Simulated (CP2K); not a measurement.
# Core excitations of vinylpyrazine, part 2 of 2

Wanted: line positions and strengths at the C K edge of vinylpyrazine.

CP2K 2026.2; core excitations of vinylpyrazine by linear-response TDDFT with core-valence separation.

So far. Step 2 (Geometry): The optimisation converged. Bond lengths (Å): C1–C2 1.343, C2–C3 1.469, C3–C4 1.412, C3–N8 1.355, C4–N5 1.339, N5–C6 1.346, C6–C7 1.397, C7–N8 1.340, C–H 1.089 to 1.093.

## (4) GW2X correction, C K edge

Level of this step: core excitations by linear-response TDDFT with core-valence separation, all-electron GAPW, PBEh(45%), GW2X correction of the core level (CP2K).

Changed: GW2X switched on. The orbitals of the earlier run with this functional and basis are copied in, so most of the SCF is skipped.

Contents of run.inp:

```
&GLOBAL
  PROJECT mol
  RUN_TYPE ENERGY
  PRINT_LEVEL LOW
  PREFERRED_DIAG_LIBRARY SCALAPACK
&END GLOBAL
&FORCE_EVAL
  &DFT
    BASIS_SET_FILE_NAME EMSL_BASIS_SETS
    POTENTIAL_FILE_NAME POTENTIAL
    AUTO_BASIS RI_XAS MEDIUM
    CHARGE 0
    &MGRID
      CUTOFF 300
      REL_CUTOFF 50
      NGRIDS 5
    &END MGRID
    &QS
      METHOD GAPW
    &END QS
    &POISSON
      PERIODIC NONE
      PSOLVER WAVELET
    &END POISSON
    &SCF
      SCF_GUESS RESTART
      EPS_SCF 1.0E-07
      MAX_SCF 60
    &END SCF
    &XC
      &XC_FUNCTIONAL
        &HYB_GGA_XC_PBEH
          _BETA 0.45
        &END HYB_GGA_XC_PBEH
      &END XC_FUNCTIONAL
      &HF
        FRACTION 0.45
        &MEMORY
          MAX_MEMORY 4800
        &END MEMORY
      &END HF
    &END XC
    &XAS_TDP
      &DONOR_STATES
        DEFINE_EXCITED BY_INDEX
        ATOM_LIST 1 2 3 4 6 7
        STATE_TYPES 1s 1s 1s 1s 1s 1s
        N_SEARCH 8
        LOCALIZE
      &END DONOR_STATES
      TAMM_DANCOFF T
      N_EXCITED 30
      GRID C 150 200
      &KERNEL
        RI_REGION 3
        &XC_FUNCTIONAL
          &HYB_GGA_XC_PBEH
            _BETA 0.45
          &END HYB_GGA_XC_PBEH
        &END XC_FUNCTIONAL
        &EXACT_EXCHANGE
          FRACTION 0.45
        &END EXACT_EXCHANGE
      &END KERNEL
      &GW2X
      &END GW2X
    &END XAS_TDP
    &LOCALIZE
    &END LOCALIZE
  &END DFT
  &SUBSYS
    &CELL
      ABC 16 16 16
      PERIODIC NONE
    &END CELL
    &TOPOLOGY
      &CENTER_COORDINATES
      &END CENTER_COORDINATES
    &END TOPOLOGY
    &COORD
      C    -2.675230   -0.306680   -0.208727
      C    -1.651403    0.134293    0.540678
      C    -0.218238    0.090722    0.219450
      C     0.314376   -0.447342   -0.972494
      N     1.625937   -0.476788   -1.240091
      C     2.428610    0.045731   -0.293980
      C     1.919352    0.581856    0.891066
      N     0.607297    0.611425    1.159247
      H    -2.544202   -0.768226   -1.187632
      H    -3.698640   -0.214816    0.153324
      H    -1.852586    0.584981    1.515273
      H    -0.340904   -0.867292   -1.738926
      H     3.502666    0.033677   -0.490214
      H     2.582965    0.998456    1.653025
    &END COORD
    &KIND C
      BASIS_SET aug-cc-pVDZ
      POTENTIAL ALL
    &END KIND
    &KIND N
      BASIS_SET aug-cc-pVDZ
      POTENTIAL ALL
    &END KIND
    &KIND H
      BASIS_SET aug-cc-pVDZ
      POTENTIAL ALL
    &END KIND
  &END SUBSYS
&END FORCE_EVAL
```

Started as:

```console
OMP_NUM_THREADS=2 cp2k.psmp -i run.inp -o run.out
```

Numbers of over 12 decimals in the logs are rounded to 6 here.

The program printed:

```text
 [... SCF ...]
 Total energy:                                              -341.379896
 [...]
  # Start of calculations for donor state of type 1s for atom   4 of kind C
    The following localized MO(s) have been associated with the donor state(s)
    based on the overlap with the components of a minimal STO basis:
                                             Spin   MO index     overlap(sum)
                                                1          4          0.98427
    The next best overlap for spin 1 is 0.00000 for MO with index    1
    Mulliken population analysis retricted to the associated MO(s) yields:
                                                  Spin  MO index     charge
                                                     1         4      0.983
    - GW2X correction for donor MO with spin  1 and MO index    4:
                             iteration                convergence (eV)
                                     1                       11.137352
                                     2                        2.286975
                                     3                        0.035487
                                     4                        0.000007
      Final GW2X shift for this donor MO (eV):   5.641987
    Calculations done:
    First singlet XAS excitation energy (eV):                287.103594
    Ionization potentials for XPS (GW2X):                    293.046499
  # Start of calculations for donor state of type 1s for atom   7 of kind C
    The following localized MO(s) have been associated with the donor state(s)
    based on the overlap with the components of a minimal STO basis:
                                             Spin   MO index     overlap(sum)
                                                1          5          0.99140
    The next best overlap for spin 1 is 0.00000 for MO with index    1
    Mulliken population analysis retricted to the associated MO(s) yields:
                                                  Spin  MO index     charge
                                                     1         5      0.991
    - GW2X correction for donor MO with spin  1 and MO index    5:
                             iteration                convergence (eV)
[...]
Final GW2X shift for this donor MO (eV):   5.665717
    Calculations done:
    First singlet XAS excitation energy (eV):                287.295139
    Ionization potentials for XPS (GW2X):                    293.015035
  # Computing the RI 3-center Exchange integrals for batch    2(/   3) of 2 atoms of kind: C
  # Start of calculations for donor state of type 1s for atom   3 of kind C
    The following localized MO(s) have been associated with the donor state(s)
    based on the overlap with the components of a minimal STO basis:
                                             Spin   MO index     overlap(sum)
[...]
The following localized MO(s) have been associated with the donor state(s)
    based on the overlap with the components of a minimal STO basis:
                                             Spin   MO index     overlap(sum)
[...]
The next best overlap for spin 1 is 0.00000 for MO with index    1
    Mulliken population analysis retricted to the associated MO(s) yields:
                                                  Spin  MO index     charge
[...]
- GW2X correction for donor MO with spin  1 and MO index    6:
                             iteration                convergence (eV)
[...]
Final GW2X shift for this donor MO (eV):   5.576324
    Calculations done:
    First singlet XAS excitation energy (eV):                287.081553
    Ionization potentials for XPS (GW2X):                    292.901365
  # Computing the RI 3-center Exchange integrals for batch    3(/   3) of 2 atoms of kind: C
  # Start of calculations for donor state of type 1s for atom   1 of kind C
    The following localized MO(s) have been associated with the donor state(s)
    based on the overlap with the components of a minimal STO basis:
                                             Spin   MO index     overlap(sum)
[...]
The next best overlap for spin 1 is 0.00000 for MO with index    1
    Mulliken population analysis retricted to the associated MO(s) yields:
                                                  Spin  MO index     charge
[...]
- GW2X correction for donor MO with spin  1 and MO index    8:
                             iteration                convergence (eV)
[...]
Final GW2X shift for this donor MO (eV):   5.947468
    Calculations done:
    First singlet XAS excitation energy (eV):                286.424627
    Ionization potentials for XPS (GW2X):                    292.320115
  # Start of calculations for donor state of type 1s for atom   2 of kind C
    The following localized MO(s) have been associated with the donor state(s)
    based on the overlap with the components of a minimal STO basis:
                                             Spin   MO index     overlap(sum)
                                                1          7          0.98401
    The next best overlap for spin 1 is 0.00000 for MO with index    1
    Mulliken population analysis retricted to the associated MO(s) yields:
                                                  Spin  MO index     charge
                                                     1         7      0.983
    - GW2X correction for donor MO with spin  1 and MO index    7:
                             iteration                convergence (eV)
[...]
3                        0.023382
                                     4                        0.000003
      Final GW2X shift for this donor MO (eV):   5.923795
    Calculations done:
    First singlet XAS excitation energy (eV):                286.800155
    Ionization potentials for XPS (GW2X):                    292.428595
  !===========================================================================!
  !     End of TDDFPT driven X-rays absorption spectroscopy calculations      !
  !===========================================================================!
 ENERGY| Total FORCE_EVAL ( QS ) energy [hartree]           -339.587997
```

It took 62 s on 2 threads of Arm Neoverse V2, shared host; peak memory 4 GiB; 1.8 min of CPU time.

The closing ENERGY line (-339.588 Ha) differs from the SCF total energy (-341.380 Ha); it is printed after the GW2X step and isn't used here.

Against PBEh(45%) in aug-cc-pVDZ, the leading lines move by +5.95 eV (C1, to 286.43), +5.92 eV (C2, to 286.80), +5.42 eV (C3, to 287.16), +5.64 eV (C4, to 287.10), +5.58 eV (C6, to 287.08) and +5.67 eV (C7, to 287.30).

```
atom  GW2X shift (eV)  core ionisation energy (eV)  leading line (eV)  term value (eV)
  C1             5.95                       292.32             286.43             5.89
  C2             5.92                       292.43             286.80             5.63
  C3             5.42                       293.06             287.16             5.90
  C4             5.64                       293.05             287.10             5.95
  C6             5.58                       292.90             287.08             5.82
  C7             5.67                       293.02             287.30             5.72
```

## (5) Another basis, C K edge

Changed: basis from aug-cc-pVDZ to pc-2.

Contents of run.inp:

```
&GLOBAL
  PROJECT mol
  RUN_TYPE ENERGY
  PRINT_LEVEL LOW
  PREFERRED_DIAG_LIBRARY SCALAPACK
&END GLOBAL
&FORCE_EVAL
  &DFT
    BASIS_SET_FILE_NAME EMSL_BASIS_SETS
    POTENTIAL_FILE_NAME POTENTIAL
    AUTO_BASIS RI_XAS MEDIUM
    CHARGE 0
    &MGRID
      CUTOFF 300
      REL_CUTOFF 50
      NGRIDS 5
    &END MGRID
    &QS
      METHOD GAPW
    &END QS
    &POISSON
      PERIODIC NONE
      PSOLVER WAVELET
    &END POISSON
    &SCF
      SCF_GUESS ATOMIC
      EPS_SCF 1.0E-07
      MAX_SCF 60
    &END SCF
    &XC
      &XC_FUNCTIONAL
        &HYB_GGA_XC_PBEH
          _BETA 0.45
        &END HYB_GGA_XC_PBEH
      &END XC_FUNCTIONAL
      &HF
        FRACTION 0.45
        &MEMORY
          MAX_MEMORY 4800
        &END MEMORY
      &END HF
    &END XC
    &XAS_TDP
      &DONOR_STATES
        DEFINE_EXCITED BY_INDEX
        ATOM_LIST 1 2 3 4 6 7
        STATE_TYPES 1s 1s 1s 1s 1s 1s
        N_SEARCH 8
        LOCALIZE
      &END DONOR_STATES
      TAMM_DANCOFF T
      N_EXCITED 30
      GRID C 150 200
      &KERNEL
        RI_REGION 3
        &XC_FUNCTIONAL
          &HYB_GGA_XC_PBEH
            _BETA 0.45
          &END HYB_GGA_XC_PBEH
        &END XC_FUNCTIONAL
        &EXACT_EXCHANGE
          FRACTION 0.45
        &END EXACT_EXCHANGE
      &END KERNEL
    &END XAS_TDP
    &LOCALIZE
    &END LOCALIZE
  &END DFT
  &SUBSYS
    &CELL
      ABC 16 16 16
      PERIODIC NONE
    &END CELL
    &TOPOLOGY
      &CENTER_COORDINATES
      &END CENTER_COORDINATES
    &END TOPOLOGY
    &COORD
      C    -2.675230   -0.306680   -0.208727
      C    -1.651403    0.134293    0.540678
      C    -0.218238    0.090722    0.219450
      C     0.314376   -0.447342   -0.972494
      N     1.625937   -0.476788   -1.240091
      C     2.428610    0.045731   -0.293980
      C     1.919352    0.581856    0.891066
      N     0.607297    0.611425    1.159247
      H    -2.544202   -0.768226   -1.187632
      H    -3.698640   -0.214816    0.153324
      H    -1.852586    0.584981    1.515273
      H    -0.340904   -0.867292   -1.738926
      H     3.502666    0.033677   -0.490214
      H     2.582965    0.998456    1.653025
    &END COORD
    &KIND C
      BASIS_SET pc-2
      POTENTIAL ALL
    &END KIND
    &KIND N
      BASIS_SET pc-2
      POTENTIAL ALL
    &END KIND
    &KIND H
      BASIS_SET pc-2
      POTENTIAL ALL
    &END KIND
  &END SUBSYS
&END FORCE_EVAL
```

The program printed:

```text
 [... SCF ...]
 Total energy:                                              -341.454841
 [...]
  # Start of calculations for donor state of type 1s for atom   4 of kind C
    The following localized MO(s) have been associated with the donor state(s)
    based on the overlap with the components of a minimal STO basis:
                                             Spin   MO index     overlap(sum)
                                                1          4          0.99853
[...]
Mulliken population analysis retricted to the associated MO(s) yields:
                                                  Spin  MO index     charge
                                                     1         7      0.999
    Calculations done:
    First singlet XAS excitation energy (eV):                280.567219
  !===========================================================================!
  !     End of TDDFPT driven X-rays absorption spectroscopy calculations      !
  !===========================================================================!
 ENERGY| Total FORCE_EVAL ( QS ) energy [hartree]           -341.454841
```

Run time: 3.5 min. Hardware: 2 threads; peak memory 6.1 GiB.

Against PBEh(45%) in aug-cc-pVDZ, the leading lines move by -0.32 eV (C1, to 280.16), -0.31 eV (C2, to 280.57), -0.29 eV (C3, to 281.45), -0.27 eV (C4, to 281.19), -0.27 eV (C6, to 281.23) and -0.28 eV (C7, to 281.35); the strength of C1's goes from 0.0485 to 0.0510. The next line of C1 over the strength cut lies 4.25 eV higher, against 3.89.

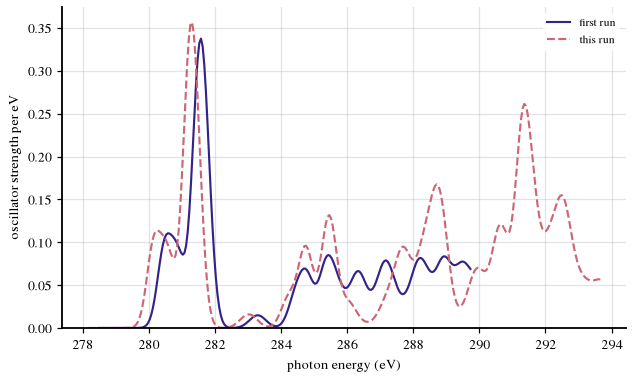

This run beside the first.

## (6) The C K edge level by level

| level | exact exchange (%) | C1 (eV) | C2 (eV) | C3 (eV) | C4 (eV) | C6 (eV) | C7 (eV) |
| --- | --- | --- | --- | --- | --- | --- | --- |
| PBEh(45%) | 45 | 280.48 | 280.88 | 281.74 | 281.46 | 281.50 | 281.63 |
| PBEh(45%) + GW2X | 45 | 286.43 | 286.80 | 287.16 | 287.10 | 287.08 | 287.30 |

Leading lines.

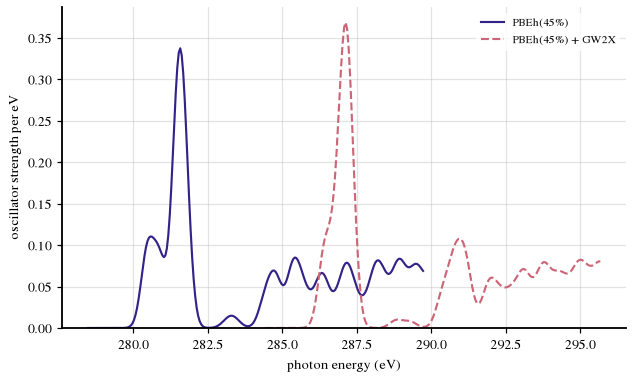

The spectrum at each level.

## (7) Outcome

| Item | Value |
| --- | --- |
| C 1s ionisation energy, PBEh(45%) + GW2X | C1 292.32, C2 292.43, C3 293.06, C4 293.05, C6 292.90 and C7 293.02 eV |
| C K edge, leading lines, PBEh(45%) + GW2X | C1 286.43 eV, C2 286.80 eV, C3 287.16 eV, C4 287.10 eV, C6 287.08 eV and C7 287.30 eV |

In words: At PBEh(45%) + GW2X the leading lines run from C1 (bonded to C and 2 H) to C7 (bonded to C, N and H) over 0.87 eV. Lines are vertical, at one geometry, with no vibrational structure. GW2X ionisation energies and lines can be off by 1 to 2 eV either way, and a good line position may hide errors that cancel. These values hold no scalar relativity, about 0.1 eV for C 1s. Rydberg lines, and the discretised continuum above threshold, depend on the basis and the box.

[Banner, clock and machine lines of the logs are left out without a mark of their own.]

[Logs are printed without paths, hosts, clocks, repeated set-up lines and the standing remarks that a program may print on its own settings, such as how far it seeks lower states.]

[Hosts, paths, dates, database ids (printed as entryN), source tags and the programs' standing remarks are cut or masked in the printed files.]
